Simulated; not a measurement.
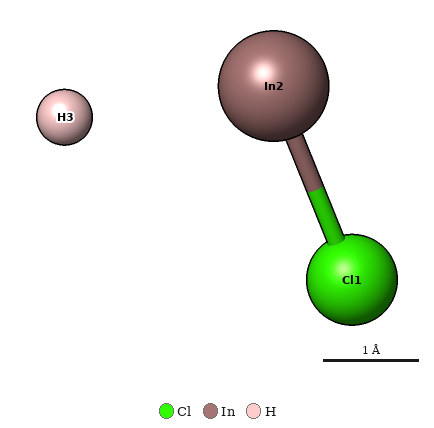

The structure (ball-and-stick view, seen at an oblique angle; atoms are numbered from 1 in the order of the input). Sticks mark near contacts. Bond lengths as drawn: Cl–In 2.36 Å.

# InHCl: single-point calculation

The run: single-point calculation of InHCl, multiplicity 2. Method and program: CCSDTQ/STO-3G, UHF.

A bond length was changed on purpose from its optimised value. The run did not end well.

## The input
```yaml
basis:
  gaussian:
    orbitals: STO-3G
crystal:
  periodic: [false, false, false]
  atoms:
    - {symbol: Cl, position_ang: [-2.879655, 2.716260, -1.290402]}
    - {symbol: In, position_ang: [-0.820355, 2.861860, -0.136902]}
    - {symbol: H, position_ang: [1.229400, -1.003900, 0.568100]}
scf:
  omitted_lower_state_checks: [cluster_reference, increment]
magnetization:
  spin_polarized: true
  initial_magnetization: 1
accuracy: high
correlation:
  method: ccsdtq
  frozen_orbitals: {Cl: 5, H: 0, In: 18}
```

Hardware: 1 thread of Arm Neoverse V1, 24 GiB of memory available, shared host.

Command:
```bash
dft run molecule.yaml --threads 1 --pin off --max-ram 2610MiB --events-out events.jsonl --progress --plain --runs-dir runs
```

## The program's output
```
Functional definition: HF
  name "HF"
  exchange = exact_x
  correlation = 0
these checks for a lower state are left out or cut short: cluster_reference, increment
650 factors; integrals over basis functions are off by at most 6.3e-9 eV
mean field evaluation 1: about -167022.2354 eV, gradient 6.9e0 eV
mean field evaluation 2: about -167022.2740 eV, gradient 6.9e0 eV
mean field evaluation 4: about -167023.1471 eV, gradient 3.5e-1 eV
mean field evaluation 8: about -167023.1483 eV, gradient 5.6e-6 eV
mean field evaluation 16: about -167023.1079 eV, gradient 4.2e-1 eV
mean field -167023.14831099 eV, -6137.9874880727 hartree, gradient 2.9e-8 eV, S^2 0.750013; 2 other end points of the search recorded, 0 dependent functions left out
23 core orbitals not correlated: weight in the atoms' cores, before any rotation towards them, 1.000 or more for the frozen orbitals, at most 0.000 for the correlated occupied ones
reference -167023.14831099 eV, -6137.9874880727 hartree; 11, 10 occupied and 3, 4 virtual orbitals, 650 factors
second order -0.67391666 eV of doubles, -0.00000000 eV of singles
cycle   1  -0.86976073 eV  change   -2.0e-1 eV  update   7.0e-2
cycle   2  -1.01394557 eV  change   -1.4e-1 eV  update   3.3e-2
cycle   3  -1.05145685 eV  change   -3.8e-2 eV  update   2.1e-2
cycle   4  -1.05365942 eV  change   -2.2e-3 eV  update   5.3e-3
cycle   5  -1.05359963 eV  change    6.0e-5 eV  update   3.6e-3
cycle   6  -1.05431033 eV  change   -7.1e-4 eV  update   2.1e-3
cycle   7  -1.05441579 eV  change   -1.1e-4 eV  update   7.4e-4
cycle   8  -1.05421259 eV  change    2.0e-4 eV  update   4.1e-4
cycle   9  -1.05425068 eV  change   -3.8e-5 eV  update   1.8e-4
cycle  10  -1.05427056 eV  change   -2.0e-5 eV  update   3.8e-5
cycle  11  -1.05426948 eV  change    1.1e-6 eV  update   2.6e-5
cycle  12  -1.05426821 eV  change    1.3e-6 eV  update   3.4e-5
cycle  13  -1.05426362 eV  change    4.6e-6 eV  update   1.6e-5
cycle  14  -1.05426187 eV  change    1.8e-6 eV  update   1.2e-5
cycle  15  -1.05426461 eV  change   -2.7e-6 eV  update   8.0e-6
cycle  16  -1.05426575 eV  change   -1.1e-6 eV  update   6.3e-6
cycle  17  -1.05426622 eV  change   -4.7e-7 eV  update   3.7e-6
cycle  18  -1.05426638 eV  change   -1.6e-7 eV  update   1.0e-6
cycle  19  -1.05426637 eV  change    7.6e-9 eV  update   6.9e-7
```

## Outcome

```json
{"quantity": "outcome", "value": "stopped at the time limit"}
{"quantity": "wall time", "value": "2.3 min"}
{"quantity": "peak memory", "value": "0.98 GiB"}
```

## What went wrong

The run was cut off by its time limit, so the output is incomplete.
